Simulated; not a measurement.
# Structure of NaI

NaI (space group Pm3̄m, No. 221); a = 3.988 Å. The picture shows the structure after relaxing cell and atoms with PBEsol.

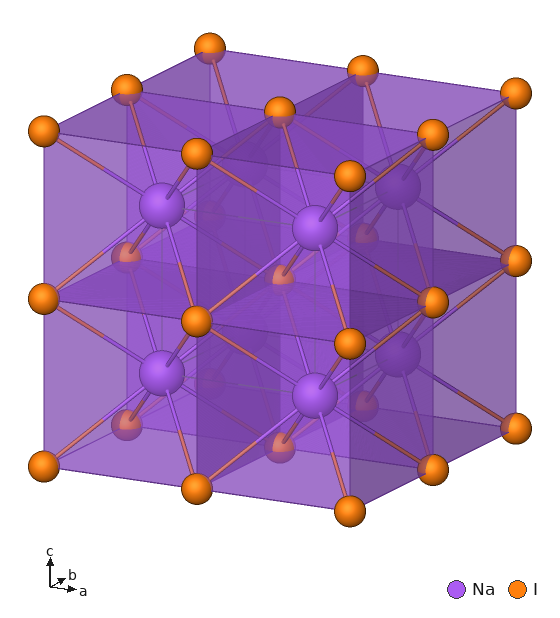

The Na atoms sit inside the shaded polyhedra. Thin lines mark the conventional cell. Atoms beyond the cell are drawn where they complete the neighbours of those inside.

Each Na has eight I neighbours, 3.45 Å away, at the corners of a regular cube. The NaI₈ cubes share faces, edges and corners with one another. Each I is bound to eight Na. The bonds link all atoms into one three-dimensional net.

With 1 formula unit in a cell of 63.4 Å³ the density is 3.93 g/cm³. The structure was constructed for the calculation and doesn't come from an experiment.

Run time: 2.5 s on 4 threads of AMD EPYC 7R13 (Zen 3), shared host (cell relaxation, PBEsol, NaI, 2 atoms, k-mesh 8×8×8, cutoff 420 eV).
